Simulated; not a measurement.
CH$_{5}$ClOSi

Input

```
crystal:
  periodic: [false, false, false]
  atoms:
    - {symbol: Si, position_ang: [-0.133639, 0.547633, 0.529662]}
    - {symbol: O, position_ang: [1.341949, -0.625592, 0.246676]}
    - {symbol: C, position_ang: [-0.772415, 0.241788, -1.055759]}
    - {symbol: H, position_ang: [0.840427, -0.735138, -0.664206]}
    - {symbol: H, position_ang: [0.600308, 1.766621, 0.918486]}
    - {symbol: Cl, position_ang: [-0.883236, -0.345126, 2.232247]}
    - {symbol: H, position_ang: [1.370645, -1.449374, 0.754575]}
    - {symbol: H, position_ang: [-0.767126, 1.053103, -1.778367]}
    - {symbol: H, position_ang: [-1.597013, -0.453915, -1.183413]}
basis:
  gaussian: {orbitals: def2-TZVPP}
hamiltonian: {xc: pbe0, dispersion: d4}
output: {orbitals: {seedname: orbitals}}
```

Command:

```sh
dft run in.yaml --threads 4 --pin off --events-out ev --progress --plain --max-ram 9574MiB
```

A transition-state structure; geometry: PBE0-D4/def2-TZVP.

The calculation used RKS PBE0-D4/def2-TZVPP.

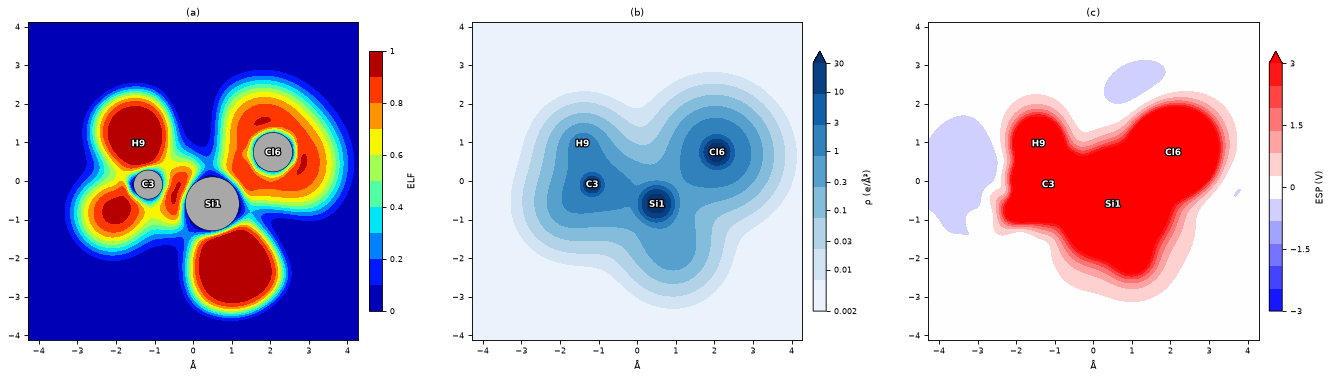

Figure 1. (a) electron localisation function; (b) total electron density; (c) electrostatic potential on the plane of atoms Si1, C3 and H9. Grey discs cover the atomic cores in the ELF map.

What does the map show?

The section cuts through Si, C, Cl and H sites. C–Si (1.74 Å): ρ at the midpoint is about 1.2 e/Å³; the ELF peaks at about 0.90 between the atoms, as expected for localised, covalent bonding. Si–Cl (2.06 Å): the density is about 0.89 e/Å³ at the midpoint; the ELF peaks at about 0.85 between the atoms: a shared but strongly polarised pair. C–H (1.09 Å): ρ is about 1.9 e/Å³ halfway; the ELF climbs to about 1 towards the hydrogen, as it does in any bond to H; a covalent bond by its length. The ELF also peaks beside Cl6, away from the bonds: lone-pair regions. In this plane, outside the dense part of the molecule, the potential is most negative (−0.7 V) near C3.

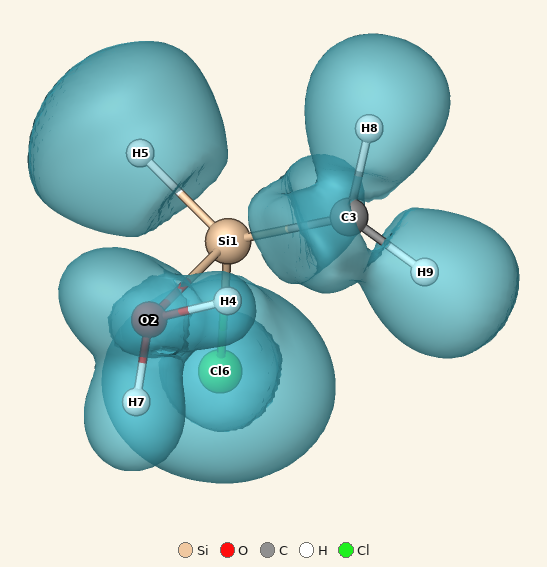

Figure 2. Isosurface of the ELF at 0.75 (cyan), seen at an oblique angle. Core shells and regions of very low density are left out.

Where are the electrons localised?

The ELF exceeds this value in one region around a hydrogen nucleus, one region on Cl in which the atom's valence shell and bonds are merged, one joined region spread over several atoms (C, H, Si), in which their bonds and any lone pairs are merged and one joined region spread over several atoms (H, O), in which their bonds and any lone pairs are merged. Profiles from the grid: Si–O (1.91 Å): the ELF peaks at about 0.90 between the atoms (a shared but strongly polarised pair).

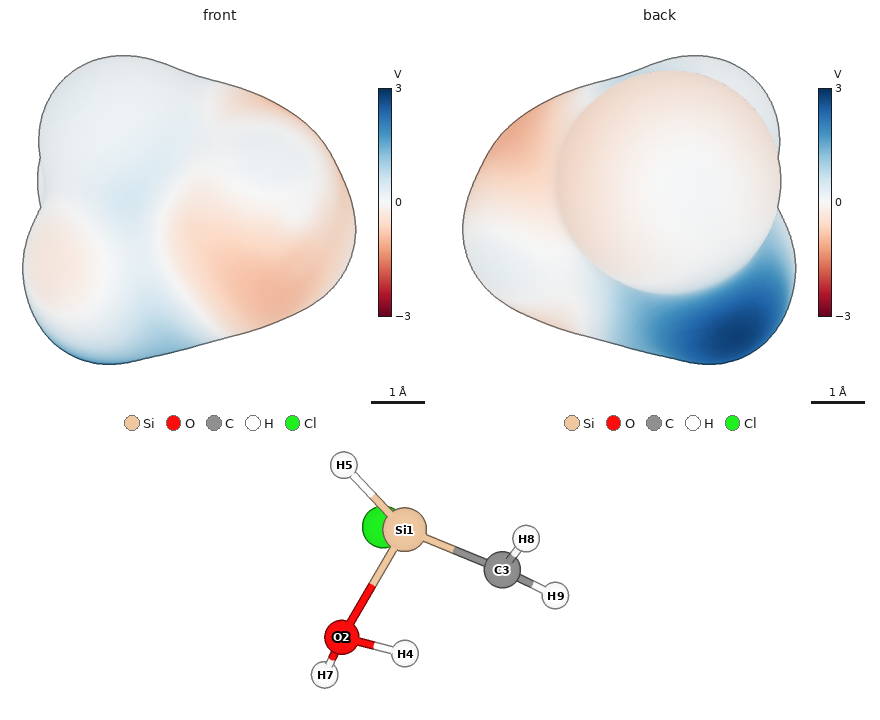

Figure 3. The molecular electrostatic potential painted on the density surface at 0.001 e/bohr³, seen from the front and from behind; red is negative and blue positive. The bare structure is drawn below in the same view.

Where is the surface potential most negative and most positive?

The most negative region (about −1.0 V, or −23 kcal/mol for a unit charge) lies over C3, the most positive (about +2.7 V, or +62 kcal/mol for a unit charge) over H7.

Cost: the PBE0-D4/def2-TZVPP run behind this (9 atoms in its input) took 2.3 s of wall time on 4 threads of Arm Neoverse V2. The host was shared, so the time is rough. The program was a development build.
